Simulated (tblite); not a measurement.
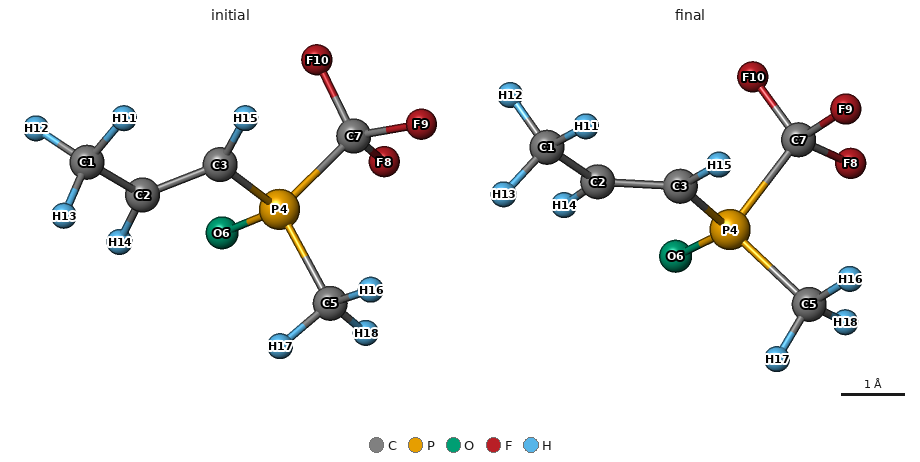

The structure of C5H8F3OP before (left) and after (right) a relaxation, at one scale.

The picture is a ball-and-stick view, seen at a tilt.

Method: GFN2-xTB geometry optimisation, gas phase (tblite). 

> Describe what moved and what it gained.

The largest move after the best rigid fit is that of H15, 0.81 Å. Largest moves by element: H 0.81 Å, F 0.67 Å, O 0.39 Å, P 0.36 Å, C 0.36 Å. Some distances before and after: P4–C7 1.808 → 1.894 Å, C7–F9 1.384 → 1.343 Å, P4–O6 1.498 → 1.460 Å, C7–F8 1.374 → 1.337 Å. Bond angles that change, for instance: C5–P4–C7 111.5° → 100.4°, C3–P4–C7 111.6° → 101.3°, C5–P4–O6 107.9° → 116.0°. Groups turn about C3–P4 by about 35°. The energy falls by 14.7 kcal/mol in 118 geometry steps. The run took 0.87 s on 1 thread of INTEL(R) XEON(R) PLATINUM 8581C CPU @ 2.30GHz, with other jobs on the host.

Hardware used: one thread of Intel Xeon Platinum 8581C. The machine was shared with other jobs.
